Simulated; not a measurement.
# Is the response still linear at 0.3 V/Å? 1T-BiTeBr monolayer

The dipole of a slab grows in proportion to a weak field along its normal. Does the weak-field slope carry to a strong field?

Set-up. Plane waves with PAW datasets (the program's set soft_2), LDA; atoms held at their relaxed places, 18 Å of vacuum, dipole correction, cell area 15.36 Å², 12×12 k-points, smearing 0.02585 eV. Without field the slab has a gap of 1.61 eV.

```tsv
run	field (V/Å)	dipole (e·Å)
run 1	−0.05	0.03454
run 2	0.00	0.05819
run 3	0.05	0.08183
run 4	0.10	0.10545
run 5	0.30	?
```

**Question.** What value belongs in the row marked “?”, and how far can the other rows tell?

A least-squares line through the 4 rows shown has slope 0.472740 and intercept 0.058184; no row lies more than 0.00001 e·Å off it. A perfect conductor with that slope would be 180.95 × 0.47274 / 15.36 = 5.57 Å thick. At 0.30 it gives 0.472740 × 0.30 + 0.058184 = 0.20001 e·Å, beyond the rows fitted. Rounding and scatter of the rows alone allow about ±0.00003 e·Å there.

The run itself gives 0.19987 e·Å: a miss of −0.00014 e·Å. That is under 1 % of the induced dipole, so the response is still linear.

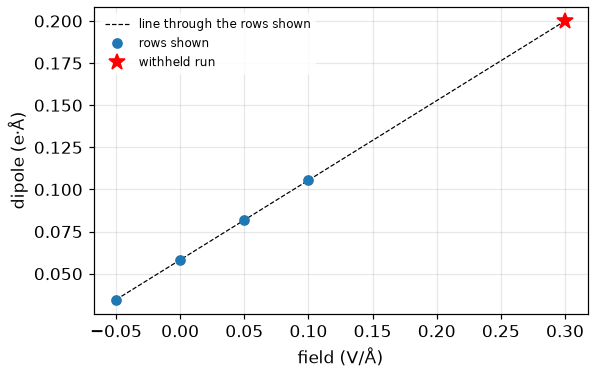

The fit and the withheld run.

**Limits.** Ions are held, so this is the electronic response. Of the series that stay linear within 1 %, this collection keeps about one in seven, and it keeps all that bend. Spin-orbit coupling is left out, which changes the bands of elements this heavy.

Wall times in the study that this comes from, which may hold more runs than are used here (BiTeBr, 3 atoms, k-mesh 12×12×1, cutoff 420 eV), all on 4 threads of Intel Xeon Platinum 8488C (Sapphire Rapids), shared host:

| run | level | runs | wall time |
| --- | --- | --- | --- |
| cell relaxation | LDA | 1 | 30 s |
| SCF, bands and DOS | LDA | 2 | 9.1 to 9.4 s each |
| SCF and bands | LDA | 4 | 5.3 to 5.8 s each |
| SCF and bands | PBE, spin-orbit | 2 | 28 s each |

[Logs are printed without paths, hosts, clocks, repeated set-up lines and the standing remarks that a program may print on its own settings, such as how far it seeks lower states.]
